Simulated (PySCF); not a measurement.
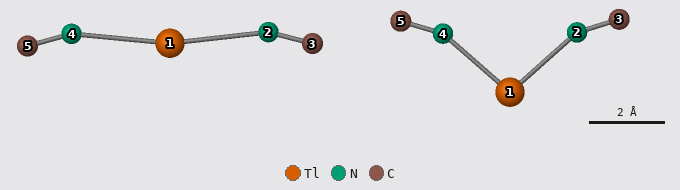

Two geometries of TlC2N2 (charge −1), drawn at one scale. One is the start of a relaxation, the other its converged end. A ball-and-stick model, seen face on.

Theory: RKS r2SCAN, Tl def2-SVP with ECP60, N def2-SVP, C def2-SVP; non-relativistic Hamiltonian with scalar-relativistic core potentials; density fitting (PySCF 2.14.0). Set-up: symmetry kept (C2v).

Which geometry has the lower energy?

The right one is the relaxed one. The start is a saddle point found before, displaced along its imaginary mode. The largest move after the best rigid fit is that of Tl1, 1.32 Å. By element the largest moves are Tl 1.32 Å, C 1.11 Å, N 0.84 Å. Among the contacts that change: Tl1–N2 2.660 → 2.406 Å, N2–C3 1.225 → 1.183 Å. Bond angles that change, for instance: N2–Tl1–N4 168.1° → 97.0°, Tl1–N2–C3 159.0° → 155.4°. After 26 geometry steps the energy has fallen by 0.794 eV. The largest force component goes from 3.8 to 0.0043 eV/Å.

Limits of the set-up: the basis has no diffuse functions, which an anion needs.

The PySCF run behind this (5 atoms in its input) took 70 s of wall time on 2 threads of Arm Neoverse V1. The host was shared, so the time is rough.
